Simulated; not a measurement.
A series of calculations on BH$_{3}$Cl

Part 1: Relaxation

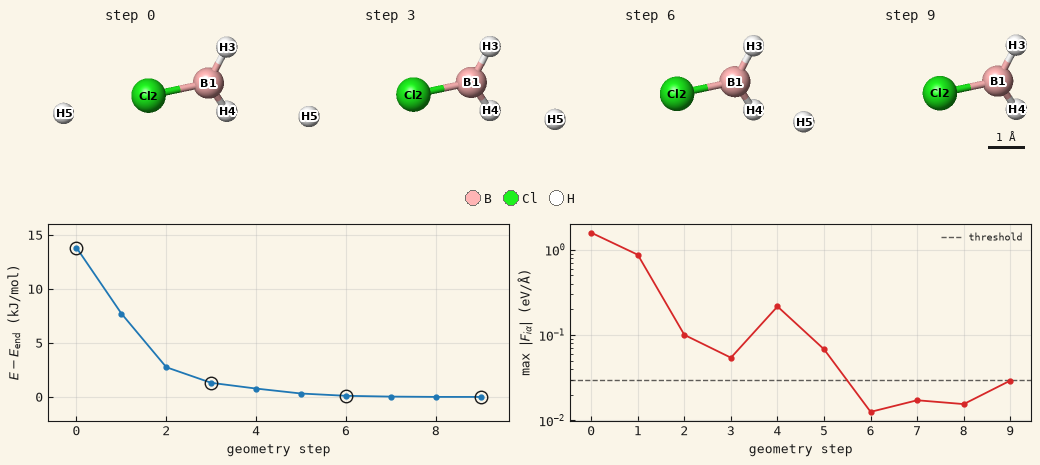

Frames of a relaxation of BH3Cl (multiplicity 2), marked on the history of the run. The picture is a ball-and-stick view, seen from a free direction.

The run was meant to prepare an end point of a later path (reaction) calculation, from a guessed geometry; whether the relaxed structure still is that end point isn't judged here.

Theory: UHF/def2-SVP.

Input file:
```yaml
crystal:
  periodic: [false, false, false]
  atoms:
    - { symbol: B, position_ang: [0.0, 0.0, -0.080189] }
    - { symbol: Cl, position_ang: [0.0, 0.0, 1.73626] }
    - { symbol: H, position_ang: [1.051434, 0.0, -0.636613] }
    - { symbol: H, position_ang: [-1.051434, 0.0, -0.636613] }
    - { symbol: H, position_ang: [0.0, 0.0, 4.317156] }
magnetization:
  spin_polarized: true
  initial_magnetization: 1
basis:
  gaussian: { orbitals: def2-SVP }
hamiltonian:
  xc: hf
relax:
  f_tol: 0.03
  max_steps: 50
output:
  orbitals: {}
```

Run as
```bash
dft run input.yaml --threads 1 --pin off --max-ram 2048MiB --backend cpu --events-out ev --progress --plain --runs-dir out
```

Question: What happens along the run?

Answer: After 9 geometry steps the energy has fallen by 13.8 kJ/mol. Largest force component: 1.6 eV/Å at the start, 0.029 eV/Å at the end. The largest move after the best rigid fit is that of H5, 1.21 Å. Largest moves by element: H 1.21 Å, Cl 0.35 Å, B 0.28 Å. Among the contacts that change: B1–Cl2 1.816 → 1.754 Å. Cost: 4 s on 1 thread of Arm Neoverse V1, with other jobs on the host, peak memory 0.092 GiB. From step 0 to 3: H5 moves most (0.44 Å), energy −12.5 kJ/mol. From step 3 to 6: H5 moves most (0.43 Å), energy −1.20 kJ/mol. From step 6 to 9: H5 moves most (0.34 Å), energy −0.10 kJ/mol.

```csv
step,"E − E(0), kJ/mol","largest force component, eV/Å"
0,0.00,1.5847
1,-6.10,0.8738
2,-11.08,0.1007
3,-12.52,0.0544
4,-13.05,0.2167
5,-13.51,0.0682
6,-13.72,0.0126
7,-13.80,0.0173
8,-13.83,0.0156
9,-13.83,0.0293
```

Limits of the set-up: the start holds two separate molecules, 2.6 Å apart at their closest, whose relative position is a soft coordinate and is computed without a dispersion correction; Hartree-Fock leaves out electron correlation.

Part 2: Relaxation

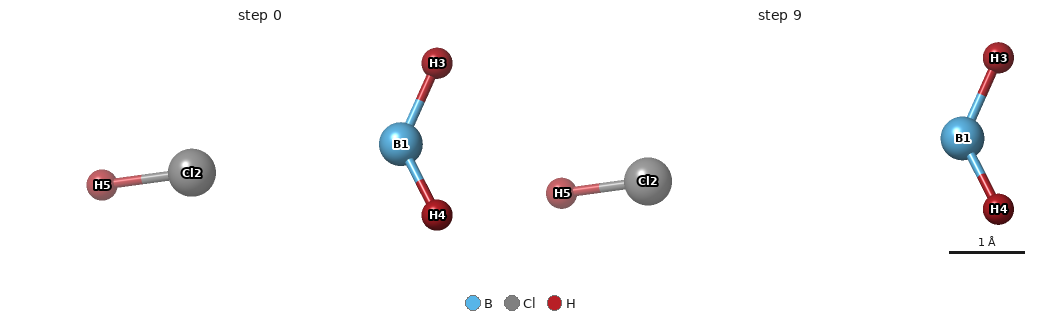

The structure of BH$_{3}$Cl (multiplicity 2) before (left) and after (right) a relaxation, at one scale.

A ball-and-stick model, seen at a tilt.

The run was meant to prepare an end point of a later path (reaction) calculation, from a guessed geometry; whether the relaxed structure still is that end point isn't judged here.

Level of theory: UHF/def2-SVP. Set-up: collinear spin; force threshold 0.03 eV/Å; at most 50 steps.

Describe what moved and what it gained.

The atom that moves furthest after the best rigid fit is Cl2 (0.94 Å). By element the largest moves are Cl 0.94 Å, H 0.89 Å, B 0.61 Å. Some distances before and after: Cl2–H5 1.322 → 1.272 Å, B1–H3 1.199 → 1.194 Å. Over 9 geometry steps the energy falls by 4.34 kcal/mol. The largest force component goes from 1.9 to 0.00068 eV/Å.

Limits of the set-up: the start holds two separate molecules, 3.1 Å apart at their closest, whose relative position is a soft coordinate and is computed without a dispersion correction; Hartree-Fock leaves out electron correlation.

Part 3: Path

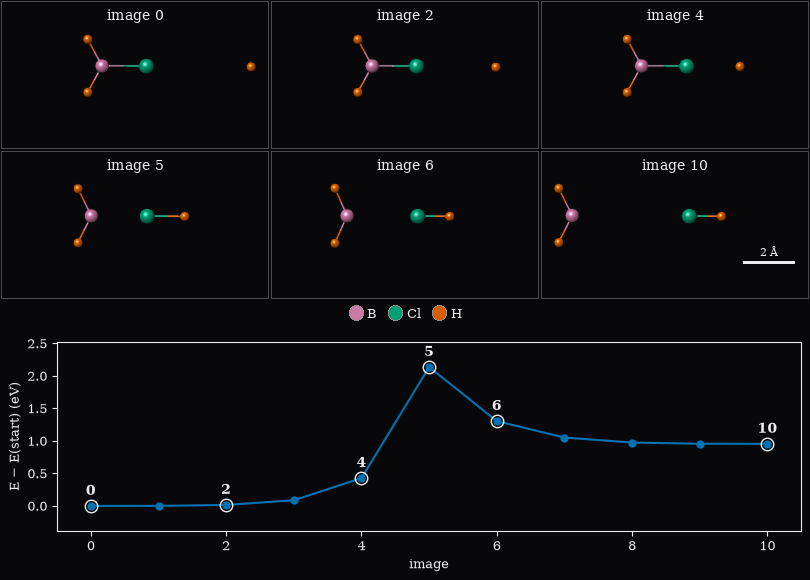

NEB run on BH3Cl (multiplicity 2), made up at the start of BH$_{2}$Cl and H. Images are numbered from 0 (start) to 10 (end). The picture is a ball-and-stick view, seen face on.

These are results of UHF/def2-SVP, not measurements. Run with 9 movable images; climbing image; force threshold 0.05 eV/Å; iteration limit 60; starting path through a guess of the saddle point.

### What happens along the path, and what is the barrier?

The highest point, image 5, lies 2.14 eV above the start and 1.18 eV above the end; the end is at +0.96 eV relative to the start. Breaking: B–Cl (1.75 → 4.63 Å). Forming: Cl–H (4.14 → 1.27 Å). The band converged in 13 iterations. The largest component of the band force went from 5 to 0.043 eV/Å. The climbing image converged on the top of the path. Its vibrational analysis gives 2 imaginary modes over 30i cm⁻¹, so it isn't confirmed as a transition state.

Limits of the set-up: the start holds two separate molecules, 4.1 Å apart at their closest, whose relative position is a soft coordinate and is computed without a dispersion correction; Hartree-Fock leaves out electron correlation.

The run took 43 s on 1 thread of Arm Neoverse V1, with other jobs on the host, peak memory 0.095 GiB.
